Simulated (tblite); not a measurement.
# C$_{4}$H$_{9}$FO$_{2}$Si: geometry relaxation

- system: C$_{4}$H$_{9}$FO$_{2}$Si, SMILES FC[SiH]1OCCCO1
- method: GFN2-xTB geometry optimisation, gas phase (tblite 0.8.0)

It belongs to a series of runs on one base structure; here: H on Si replaced by CH2F.

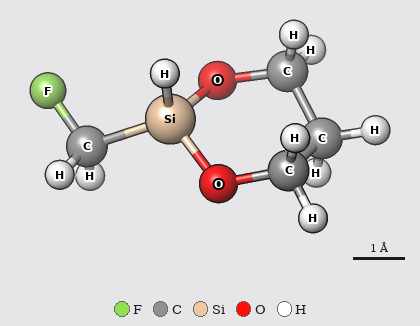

Fig. 1: The starting structure (ball-and-stick view, seen at a tilt). Bond lengths as drawn: C–C 1.54 Å, C–F 1.38 Å, C–H 1.08 to 1.11 Å, C–O 1.43 Å, C–Si 1.84 Å, H–Si 1.48 Å and O–Si 1.67 to 1.68 Å.

## Input
```
{"job": {"kind": "relax", "xc": "GFN2-xTB", "basis": "xTB"}, "charge": 0, "multiplicity": 1}
F      3.584600    -0.884600     0.022400
C      2.745100    -0.091100    -0.735600
Si     1.139400     0.129300     0.142000
O      0.227300    -1.258100     0.294100
C     -1.138800    -1.119700     0.689900
C     -1.903900    -0.164500    -0.241700
C     -1.254700     1.226700    -0.220500
O      0.111500     1.205900    -0.639700
H      3.265500     0.855700    -0.879400
H      2.621700    -0.580700    -1.694200
H      1.334600     0.679500     1.500000
H     -1.202600    -0.794500     1.730800
H     -1.603700    -2.109500     0.642400
H     -1.857400    -0.555900    -1.265900
H     -2.951200    -0.090300     0.069100
H     -1.325600     1.676800     0.793900
H     -1.798700     1.886900    -0.898200
```

The first line tells a small driver script what to run in tblite; the rest is the geometry in Å.

Machine: 1 CPU thread, shared host.

Run as:
```bash
OMP_NUM_THREADS=1 python <driver script> task.json out
```

## Output
```
step      E/eV     max force
  0    -757.39675    2.874
  1    -757.49999    0.762
  2    -757.52659    0.446
  3    -757.53904    0.275
  4    -757.54691    0.236
  5    -757.55300    0.211
  6    -757.55795    0.188
  7    -757.56245    0.180
  8    -757.56632    0.151
  9    -757.56932    0.143
 10    -757.57148    0.147
 11    -757.57310    0.104
 12    -757.57447    0.114
 13    -757.57594    0.106
 14    -757.57801    0.133
 15    -757.58110    0.182
 16    -757.58527    0.185
 17    -757.58973    0.180
 18    -757.59380    0.196
 19    -757.59814    0.189
 20    -757.60283    0.196
 21    -757.60685    0.164
 22    -757.61001    0.144
 23    -757.61260    0.103
 24    -757.61447    0.082
 25    -757.61560    0.077
 26    -757.61646    0.075
 27    -757.61744    0.063
 28    -757.61839    0.085
 29    -757.61919    0.073
 30    -757.61985    0.074
 31    -757.62048    0.066
 32    -757.62104    0.045
 33    -757.62153    0.051
 34    -757.62200    0.048
 35    -757.62258    0.069
 36    -757.62333    0.060
 37    -757.62423    0.072
 38    -757.62506    0.062
 39    -757.62566    0.054
 40    -757.62604    0.047
 41    -757.62639    0.037
 42    -757.62659    0.030
 43    -757.62675    0.027
 44    -757.62689    0.026
 45    -757.62702    0.027
 46    -757.62711    0.022
 47    -757.62718    0.023
 48    -757.62725    0.023
 49    -757.62735    0.020
 50    -757.62744    0.026
 51    -757.62751    0.022
 52    -757.62757    0.017
 53    -757.62764    0.026
 54    -757.62776    0.037
 55    -757.62793    0.038
 56    -757.62813    0.037
 57    -757.62832    0.042
 58    -757.62852    0.042
 59    -757.62877    0.050
 60    -757.62911    0.054
 61    -757.62950    0.065
 62    -757.62995    0.074
 63    -757.63051    0.066
 64    -757.63121    0.081
 65    -757.63174    0.094
 66    -757.63039    0.244
 67    -757.63248    0.045
 68    -757.63272    0.034
 69    -757.63326    0.106
 70    -757.63359    0.068
 71    -757.63410    0.046
 72    -757.63467    0.042
 73    -757.63482    0.046
 74    -757.63499    0.042
 75    -757.63518    0.053
 76    -757.63540    0.031
 77    -757.63551    0.029
 78    -757.63561    0.023
 79    -757.63568    0.032
 80    -757.63579    0.030
 81    -757.63586    0.028
 82    -757.63591    0.016
 83    -757.63593    0.025
 84    -757.63596    0.017
 85    -757.63602    0.013
 86    -757.63610    0.016
 87    -757.63616    0.016
 88    -757.63615    0.038
 89    -757.63621    0.014
 90    -757.63623    0.014
 91    -757.63629    0.017
 92    -757.63632    0.011
 93    -757.63634    0.010
 94    -757.63637    0.008
```

## Trajectory as extended XYZ (Å, eV, eV/Å), 6 of the 95 frames kept, from step=0 to step=94
```
17
Properties=species:S:1:pos:R:3:forces:R:3 step=0 energy=-757.39675
F     3.5846   -0.8846    0.0224   -0.0730   0.1070  -0.1230
C     2.7451   -0.0911   -0.7356    0.7250  -0.2010  -0.3900
Si    1.1394    0.1293    0.1420   -2.7540   0.3270   0.7550
O     0.2273   -1.2581    0.2941    0.0010   0.6730   0.2000
C    -1.1388   -1.1197    0.6899    0.1250  -0.1000  -0.5450
C    -1.9039   -0.1645   -0.2417    0.4660   0.0920   0.1920
C    -1.2547    1.2267   -0.2205    0.2750   0.0020   0.1290
O     0.1115    1.2059   -0.6397    0.0570  -0.5540   0.6060
H     3.2655    0.8557   -0.8794   -0.0350  -0.0270  -0.0070
H     2.6217   -0.5807   -1.6942    0.1670  -0.1430  -0.2530
H     1.3346    0.6795    1.5000    0.1560  -0.0980  -0.1210
H    -1.2026   -0.7945    1.7308    0.1480   0.2350  -0.0160
H    -1.6037   -2.1095    0.6424    0.2060  -0.0950  -0.1090
H    -1.8574   -0.5559   -1.2659    0.0190   0.0660   0.2330
H    -2.9512   -0.0903    0.0691    0.2240  -0.0100  -0.0210
H    -1.3256    1.6768    0.7939    0.1540  -0.3380  -0.3620
H    -1.7987    1.8869   -0.8982    0.1390   0.0640  -0.1670
17
Properties=species:S:1:pos:R:3:forces:R:3 step=19 energy=-757.59814
F     3.5412   -0.8435   -0.0379    0.0210  -0.0210  -0.0370
C     2.6344   -0.1037   -0.7666    0.0390  -0.0300  -0.0360
Si    1.0855    0.1713    0.2815    0.1670  -0.0250  -0.0420
O     0.2541   -1.2213    0.4337   -0.0690   0.1010   0.0050
C    -1.1278   -1.1335    0.6831   -0.0780   0.1000  -0.0390
C    -1.8272   -0.1690   -0.2803   -0.0430   0.0090   0.0370
C    -1.2283    1.2411   -0.2213   -0.0950  -0.1070   0.0240
O     0.1497    1.2553   -0.5003   -0.0700  -0.0830   0.0570
H     3.1346    0.8392   -0.9902   -0.0600  -0.0170  -0.0430
H     2.4579   -0.6477   -1.6960    0.0570  -0.0020   0.0130
H     1.4762    0.6740    1.5994   -0.0600   0.0200   0.0690
H    -1.2817   -0.7962    1.7178   -0.0080  -0.0070  -0.0830
H    -1.5418   -2.1444    0.5833    0.0600   0.0980  -0.0310
H    -1.7487   -0.5536   -1.3027    0.1040   0.0550   0.1480
H    -2.8834   -0.1128   -0.0106    0.0200   0.0010  -0.0420
H    -1.3873    1.6693    0.7774   -0.0320  -0.0440  -0.0450
H    -1.7143    1.8876   -0.9610    0.0470  -0.0480   0.0450
17
Properties=species:S:1:pos:R:3:forces:R:3 step=38 energy=-757.62506
F     3.5910   -0.7836   -0.1373   -0.0020   0.0000   0.0250
C     2.5751   -0.1311   -0.8034    0.0440   0.0000  -0.0260
Si    1.1145    0.1805    0.3697    0.0330  -0.0190  -0.0360
O     0.2509   -1.1876    0.5574   -0.0270   0.0230   0.0050
C    -1.1458   -1.1142    0.6988   -0.0290   0.0020   0.0090
C    -1.7735   -0.1728   -0.3245    0.0080  -0.0090   0.0080
C    -1.2267    1.2437   -0.1805   -0.0240   0.0060   0.0030
O     0.1656    1.2918   -0.3567   -0.0020  -0.0030  -0.0090
H     3.0037    0.8099   -1.1504   -0.0190   0.0190  -0.0060
H     2.3385   -0.7468   -1.6747   -0.0250  -0.0050   0.0330
H     1.5489    0.6818    1.6725    0.0160  -0.0130   0.0300
H    -1.3921   -0.7769    1.7126    0.0300   0.0320   0.0130
H    -1.5305   -2.1306    0.5734    0.0060  -0.0070  -0.0320
H    -1.5268   -0.5350   -1.3247   -0.0490  -0.0030   0.0230
H    -2.8557   -0.1604   -0.1903    0.0320  -0.0150  -0.0510
H    -1.4821    1.6444    0.8073    0.0260  -0.0180   0.0440
H    -1.6620    1.8991   -0.9397   -0.0190   0.0110  -0.0320
17
Properties=species:S:1:pos:R:3:forces:R:3 step=56 energy=-757.62813
F     3.6133   -0.7273   -0.1227    0.0110   0.0110   0.0110
C     2.5747   -0.1320   -0.8071    0.0060  -0.0140  -0.0080
Si    1.1172    0.1791    0.3695   -0.0120  -0.0100  -0.0170
O     0.2448   -1.1837    0.5601   -0.0130  -0.0060  -0.0080
C    -1.1526   -1.1082    0.6954   -0.0060   0.0060   0.0020
C    -1.7712   -0.1716   -0.3364    0.0040  -0.0080  -0.0050
C    -1.2256    1.2426   -0.1711   -0.0130  -0.0010   0.0120
O     0.1668    1.2926   -0.3534   -0.0130   0.0010  -0.0050
H     2.9721    0.8032   -1.2037   -0.0170   0.0000   0.0060
H     2.3404   -0.7957   -1.6422   -0.0010  -0.0080   0.0020
H     1.5584    0.6571    1.6785    0.0130   0.0190   0.0190
H    -1.4011   -0.7521    1.7026    0.0210  -0.0250   0.0170
H    -1.5361   -2.1264    0.5783   -0.0010   0.0180  -0.0130
H    -1.5141   -0.5299   -1.3335    0.0040  -0.0120  -0.0270
H    -2.8548   -0.1641   -0.2243    0.0000   0.0040   0.0040
H    -1.4715    1.6127    0.8311    0.0070   0.0290   0.0120
H    -1.6676    1.9157   -0.9119    0.0090  -0.0040  -0.0030
17
Properties=species:S:1:pos:R:3:forces:R:3 step=75 energy=-757.63518
F     3.7215   -0.3894   -0.0541   -0.0430   0.0190  -0.0250
C     2.5811   -0.1619   -0.7991    0.0380  -0.0150  -0.0170
Si    1.1143    0.1576    0.3614   -0.0060  -0.0100   0.0000
O     0.2309   -1.2052    0.4970   -0.0100  -0.0250   0.0050
C    -1.1634   -1.1213    0.6534   -0.0100   0.0060   0.0010
C    -1.7848   -0.1389   -0.3340    0.0030   0.0000   0.0020
C    -1.2165    1.2631   -0.1394   -0.0050  -0.0060   0.0040
O     0.1747    1.2953   -0.3359   -0.0070   0.0160  -0.0110
H     2.7963    0.7049   -1.4262    0.0090  -0.0340   0.0030
H     2.4529   -1.0423   -1.4327    0.0170   0.0310   0.0020
H     1.5537    0.6031    1.6806    0.0090   0.0160   0.0440
H    -1.3932   -0.8107    1.6799    0.0020  -0.0030  -0.0010
H    -1.5598   -2.1289    0.4940    0.0000   0.0130   0.0050
H    -1.5495   -0.4718   -1.3461   -0.0140   0.0080  -0.0070
H    -2.8662   -0.1180   -0.2006    0.0120  -0.0050  -0.0100
H    -1.4455    1.6173    0.8732    0.0040   0.0020  -0.0060
H    -1.6537    1.9591   -0.8620    0.0020  -0.0130   0.0110
17
Properties=species:S:1:pos:R:3:forces:R:3 step=94 energy=-757.63637
F     3.7537   -0.1721   -0.0619   -0.0040  -0.0030  -0.0050
C     2.5855   -0.1776   -0.7965    0.0010   0.0030  -0.0020
Si    1.1134    0.1401    0.3608    0.0020   0.0070   0.0010
O     0.2192   -1.2199    0.4712    0.0060   0.0020   0.0000
C    -1.1742   -1.1253    0.6315    0.0040  -0.0020  -0.0040
C    -1.7895   -0.1219   -0.3380    0.0000   0.0000   0.0000
C    -1.2082    1.2708   -0.1195   -0.0020   0.0000   0.0030
O     0.1822    1.2938   -0.3224   -0.0010  -0.0010  -0.0020
H     2.6987    0.6038   -1.5492   -0.0020  -0.0010   0.0030
H     2.5444   -1.1482   -1.2932    0.0040  -0.0040   0.0020
H     1.5500    0.5657    1.6897   -0.0010  -0.0030   0.0040
H    -1.3990   -0.8295    1.6635    0.0020  -0.0020  -0.0060
H    -1.5795   -2.1263    0.4565   -0.0060   0.0000   0.0050
H    -1.5623   -0.4381   -1.3574    0.0000   0.0020   0.0010
H    -2.8700   -0.0954   -0.2009    0.0000   0.0030  -0.0030
H    -1.4288    1.6070    0.9006   -0.0010   0.0050   0.0050
H    -1.6424    1.9851   -0.8253   -0.0030  -0.0060  -0.0040
```

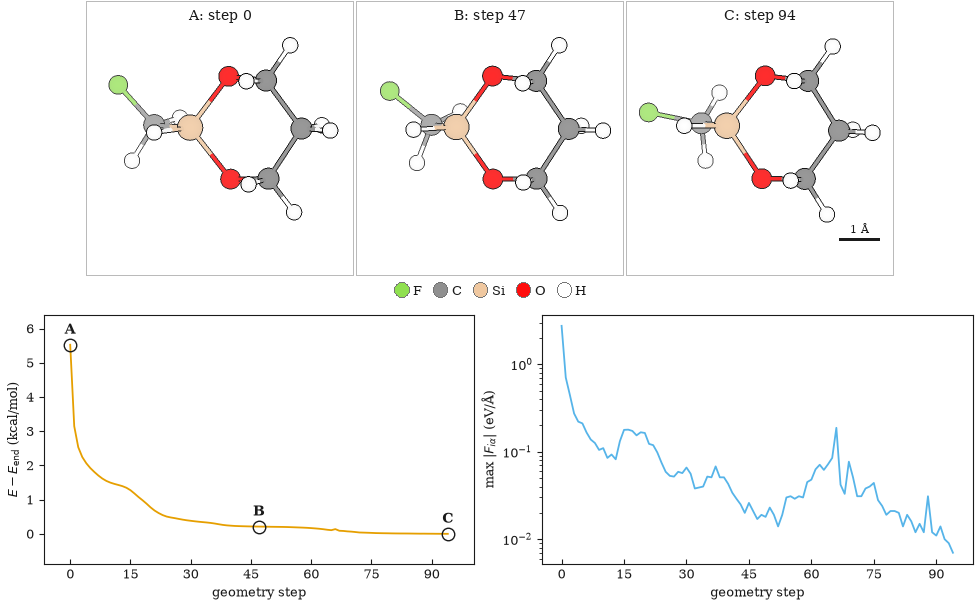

Fig. 2: Frames of the relaxation (ball-and-stick view, seen at a tilt) above the curves, on which the letters mark them (steps are counted from 0).

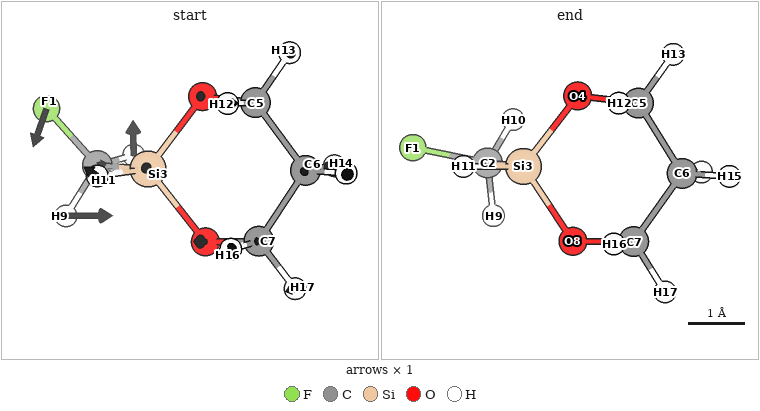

Fig. 3: Before (left) and after (right) the relaxation, at one scale (ball-and-stick view, seen at a tilt). The black arrows give the displacements, at true length. The atom that moves furthest after the best rigid fit is H9 (0.92 Å). Largest moves by element: H 0.92 Å, F 0.75 Å, O 0.34 Å, Si 0.22 Å, C 0.19 Å. Distances before and after: C2–Si3 1.843 → 1.899 Å, Si3–O8 1.681 → 1.632 Å, Si3–O4 1.667 → 1.631 Å, C7–O8 1.429 → 1.405 Å. Among the angles that change: C2–Si3–O4 114.9° → 109.1°, C2–Si3–O8 112.8° → 107.8°, O8–Si3–H11 105.6° → 110.2°. Over 94 geometry steps the energy falls by 5.53 kcal/mol. Largest force component: 2.8 eV/Å at the start, 0.007 eV/Å at the end. (Atoms are counted from 1 in the order of the input.)

## Results in brief

```csv
quantity,value
outcome,converged
total energy,−757.6364 eV
wall time,1.1 s
peak memory,0.18 GiB
```

Hardware: one thread of Arm Neoverse N1. The machine was shared with other jobs.
